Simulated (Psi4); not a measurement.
# wB97X-D/aug-cc-pVDZ (density fitting, sweep point 4) run of F2O2S (sulfonyl fluoride)

Wanted: a single-point energy of F2O2S (sulfonyl fluoride). 

Program for the calculation: Psi4 1.11.

## (1) The system as given

The species is F2O2S (5 atoms), typed as a singlet with charge 0. As SMILES, `O=S(=O)(F)F`. Geometry: relaxed at PBE0-D4/def2-TZVP.

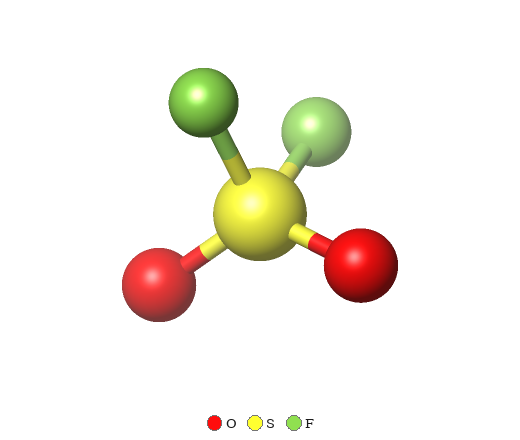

The structure, seen from a chosen angle (oxygen red, sulfur yellow, fluorine green).

## (2) A single-point energy at wB97X-D/aug-cc-pVDZ (density fitting, sweep point 4)

File run.py:

```python
import psi4

psi4.set_memory(1600000000)
psi4.set_num_threads(1)
psi4.set_output_file('run.log', False)

molecule = psi4.geometry("""
O     -0.388200    -0.151100     1.421700
S      0.070900    -0.096900     0.095900
O      1.129600    -0.862200    -0.418700
F     -1.140900    -0.267600    -0.837400
F      0.328600     1.377800    -0.261400
symmetry c1
""")

psi4.set_options(dict(basis='aug-cc-pVDZ', reference='rks', scf_type='df', scf_initial_accelerator='ediis'))

result = psi4.energy("wb97x-d")
print('E =', round(result, 9))
```

On the command line:

```
$ python run.py
```

run.log:

```text
h
    h
    h

    -----------------------------------------------------------------------

    Memory:     1.5 GiB
    Threads:    1
                ecpint, einsums, f̶o̶r̶t̶e̶, gauxc, gcp, g̶d̶m̶a̶, geometric, g̶p̶u̶_̶d̶f̶c̶c̶,
                i̶n̶t̶e̶g̶r̶a̶t̶o̶r̶x̶x̶, i̶p̶i̶, libefp, m̶d̶i̶, m̶p̶2̶d̶, m̶r̶c̶c̶, ooo,
                o̶p̶e̶n̶f̶e̶r̶m̶i̶o̶n̶p̶s̶i̶4̶, pcmsolver, p̶s̶i̶4̶f̶o̶c̶k̶c̶i̶, p̶s̶i̶x̶a̶s̶,
                p̶y̶e̶i̶n̶s̶u̶m̶s̶, r̶e̶s̶p̶, s̶i̶m̶i̶n̶t̶, s̶n̶s̶m̶p̶2̶,
                v̶2̶r̶d̶m̶_̶c̶a̶s̶s̶c̶f̶

   => Loading Basis Set <=

    Name: AUG-CC-PVDZ
    Role: ORBITAL
    Keyword: BASIS

   => WB97X-D: Empirical Dispersion <=

    Chai and Head-Gordon Dispersion Correction

        s6 =       1.000000

         ---------------------------------------------------------
                                   SCF
                              RKS Reference
                        1 Threads,   1525 MiB Core
         ---------------------------------------------------------

  ==> Geometry <==

    Molecular point group: c1
    Full point group: C1

    Geometry (in Angstrom), charge = 0, multiplicity = 1:

       Center              X                  Y                   Z               Mass
    ------------   -----------------  -----------------  -----------------  -----------------
         O           -0.375381542551    -0.168619705453     1.439024900076    15.994914619570
         S            0.083718457449    -0.114419705453     0.113224900076    31.972071174400
         O            1.142418457449    -0.879719705453    -0.401375099924    15.994914619570
         F           -1.128081542551    -0.285119705453    -0.820075099924    18.998403162730
         F            0.341418457449     1.360280294547    -0.244075099924    18.998403162730

  Running in c1 symmetry.

[... 76 lines left out ...]
    Weights Tolerance      =       1.00E-15
[... 55 lines left out ...]
                           Total Energy        Delta E     RMS |[F,P]|
[... 1 line left out ...]
   @DF-RKS iter SAD:  -748.65114269323237   -7.48651e+02   0.00000e+00
   @DF-RKS iter   1:  -747.84799859250063    8.03144e-01   7.98738e-03 EDIIS/DIIS
   @DF-RKS iter   2:  -747.61725679431447    2.30742e-01   1.06798e-02 EDIIS/DIIS
   @DF-RKS iter   3:  -748.17377497345421   -5.56518e-01   8.84657e-04 EDIIS/DIIS
   @DF-RKS iter   4:  -748.17666538901449   -2.89042e-03   3.74789e-04 EDIIS/DIIS
   @DF-RKS iter   5:  -748.17728328243538   -6.17893e-04   3.33163e-05 DIIS
   @DF-RKS iter   6:  -748.17729036435242   -7.08192e-06   9.36530e-06 DIIS
   @DF-RKS iter   7:  -748.17729095961283   -5.95260e-07   1.31036e-06 DIIS
   @DF-RKS iter   8:  -748.17729099129963   -3.16868e-08   3.30469e-07 DIIS
  Energy and wave function converged.
[... 1 line left out ...]
  ==> Post-Iterations <==

   Electrons on quadrature grid:
      Ntotal   =   49.9999213410 ; deviation = -7.866e-05

    Orbital Energies [Eh]
    ---------------------

    Doubly Occupied:

       1A    -89.415241     2A    -24.936534     3A    -24.936515
       4A    -19.340432     5A    -19.340427     6A     -8.395908
       7A     -6.345844     8A     -6.345086     9A     -6.342276
[... 4 lines of this table left out ...]
      22A     -0.528997    23A     -0.518743    24A     -0.476776
      25A     -0.461062

    Virtual:

      26A      0.042184    27A      0.084186    28A      0.089604
      29A      0.092310    30A      0.101472    31A      0.117817
      32A      0.156430    33A      0.199529    34A      0.205201
[... 27 lines of this table left out ...]
     116A      4.610762   117A      4.647034   118A      4.655000
     119A      4.771293

    Final Occupation by Irrep:
              A
    DOCC [    25 ]
    NA   [    25 ]
    NB   [    25 ]

  @DF-RKS Final Energy:  -748.17729099129963

   => Energetics <=

    Nuclear Repulsion Energy =            291.8360811507594121
    One-Electron Energy =               -1612.2357196725045014
    Two-Electron Energy =                 618.0758881718745670
    DFT Exchange-Correlation Energy =     -45.8530883539859886
    Empirical Dispersion Energy =          -0.0004522874431097
    VV10 Nonlocal Energy =                  0.0000000000000000
    Total Energy =                       -748.1772909912996283

Computation Completed

Properties will be evaluated at   0.000000,   0.000000,   0.000000 [a0]

Properties computed using the SCF density matrix

 Multipole Moments:

 ------------------------------------------------------------------------------------
     Multipole            Electronic (a.u.)      Nuclear  (a.u.)        Total (a.u.)
 ------------------------------------------------------------------------------------

 L = 1.  Multiply by 2.5417464519 to convert [e a0] to [Debye]
 Dipole X            :         -0.9477709            0.7479968           -0.1997741
 Dipole Y            :          1.2952910           -1.0223140            0.2729770
 Dipole Z            :         -1.2822758            1.0118444           -0.2704314
 Magnitude           :                                                    0.4330811

 ------------------------------------------------------------------------------------

	total time  =          6 seconds =       0.10 minutes
```

On the terminal:

```text
E = -748.177290991
```

Wall time 6.9 s (1 thread of Intel Xeon Platinum 8488C (Sapphire Rapids), shared host); peak memory 0.74 GiB.

## (3) Summary of results

Level: wB97X-D/aug-cc-pVDZ (density fitting, sweep point 4).

| quantity | value |
| --- | --- |
| total energy | -748.17729 Eh |
| dipole moment | 1.10 D |
| HOMO energy | -12.55 eV |
| LUMO energy | 1.15 eV |
| HOMO–LUMO gap | 13.69 eV |
| dispersion energy | -1.19 kJ/mol |
